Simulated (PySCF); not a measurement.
```xyz
18

C    -2.7824   -0.1888   -0.3225
C    -1.6358    0.1832    0.2179
C    -0.2801   -0.0910   -0.3543
O    -0.3154   -0.9429   -1.4842
C     0.7413   -0.6278    0.6901
Si    2.1003    0.4897   -0.0620
O     3.1126   -0.2092   -1.1215
C     0.4778    1.1908   -0.7867
H    -3.7289    0.0441    0.1345
H    -2.8233   -0.7258   -1.2566
H    -1.6168    0.7438    1.1435
H    -0.7708   -1.7539   -1.2327
H     0.4472   -0.3608    1.7023
H     0.8490   -1.7109    0.6523
H     2.9818    1.2814    0.7741
H     2.7532   -0.7383   -1.8322
H     0.3978    1.3550   -1.8580
H     0.0838    2.0677   -0.2805
```

Geometry: GFN2-xTB.

Level of theory: PBE0/pcSseg-1, SCF density, gas phase, non-relativistic in PySCF.

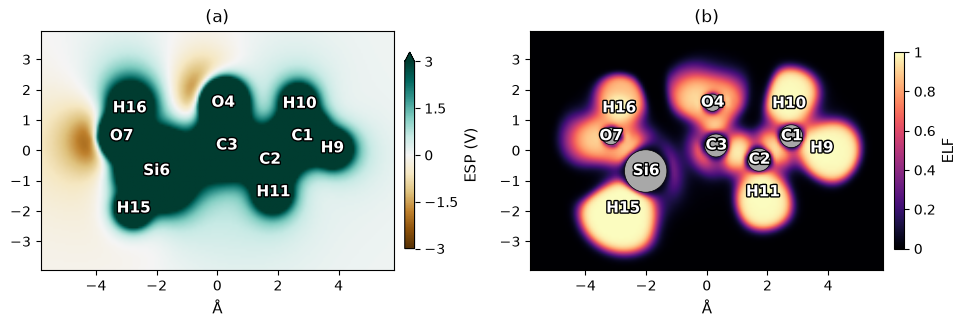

C5H10O2Si. (a) electrostatic potential; (b) ELF on the plane of atoms C2, C3 and O4. Grey discs cover the atomic cores in the ELF map.

**What do the fields say about this system?**

The section cuts through C, O, Si and H sites.
C–C (1.32 Å): the ELF peaks at about 0.95 between the atoms: a multiple bond.
C–O (1.42 Å): the ELF peaks at about 0.90 between the atoms; a shared but strongly polarised pair.
Si–O (1.62 Å): the ELF peaks at about 0.85 between the atoms (a short, strongly polar bond).
O–H (0.96 Å): the ELF climbs to about 1 towards the hydrogen, as it does in any bond to H (an ordinary covalent bond to hydrogen).
C–C (1.50 Å): the ELF peaks at about 0.95 between the atoms, as expected for a shared electron pair.
The ELF also peaks beside O7, away from the bonds: lone-pair regions.
Outside the dense part of the molecule the potential is most negative (−2.0 V) near O7.

Run time: the PBE0/pcSseg-1 NMR shielding run behind this (18 atoms in its input) took 2 min of wall time on one thread of Intel Xeon at 2.5 GHz, with a peak memory of 0.86 GiB. The host was shared with other jobs.
